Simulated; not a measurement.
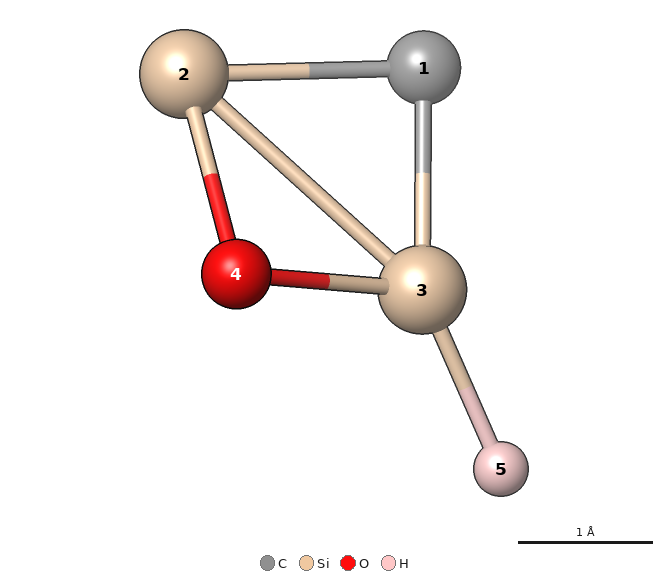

Orthographic view. Depth is shown by fading: the farther an atom, the more it takes the colour of the background. Charge 0, doublet. The geometry was computed by an optimisation with PBE0-D4/def2-TZVP. No frequency run is at hand to confirm it as a minimum.

Give the distance matrix in Å.

```tsv
atom	C1	Si2	Si3	O4	H5
C1	0.00				
Si2	1.85	0.00			
Si3	1.73	2.40	0.00		
O4	2.49	1.79	1.64	0.00	
H5	3.07	3.80	1.49	2.70	0.00
```

The PBE0-D4/def2-TZVP run behind this (5 atoms in its input) needed 21 s on 2 threads of Intel Xeon 6975P-C. The host was shared with other jobs. The program was a development build.
